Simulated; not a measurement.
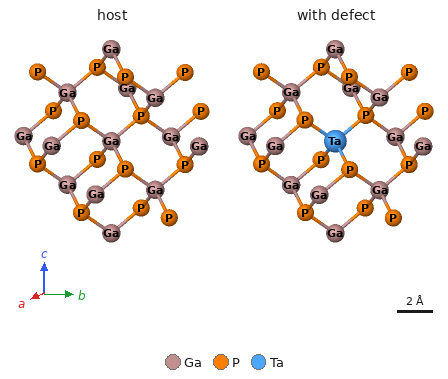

Left: perfect GaP. Right: the same region with one point defect, after relaxing the atoms in a supercell of 64 sites. The picture is a ball-and-stick view of the atoms within 6.0 Å of one point, in a slice 5.0 Å thick across the line of sight, seen slightly off an axis.

All numbers below come from DFT, PBEsol, PAW, plane waves. Settings: plane-wave cutoff 420 eV; k-point mesh 1 × 1 × 1; mesh shifted by (0.25, 0.25, 0.25); collinear spin. Fermi-Dirac smearing of 0.01 eV. The axes drawn are those of the host's conventional cell.

**Which defect is it?**

A gallium atom is replaced by tantalum.

The charge state of the cell is 0.

**What does the relaxation do around it?**

In the host the Ga atom has 4 P at 2.35 Å; the Ta atom ends with 4 P at 2.40 to 2.41 Å. Of the host's atoms, a phosphorus atom moves furthest from its site, by 0.05 Å. The cell's net moment is 2.00 μB.

Run time: the PBEsol relaxation behind this (64 atoms in its input) needed 5.6 s (wall time) on one NVIDIA GB200 GPU, with 8 threads of Arm Neoverse V2. The machine was shared, so the time is rough. The program was a development build.
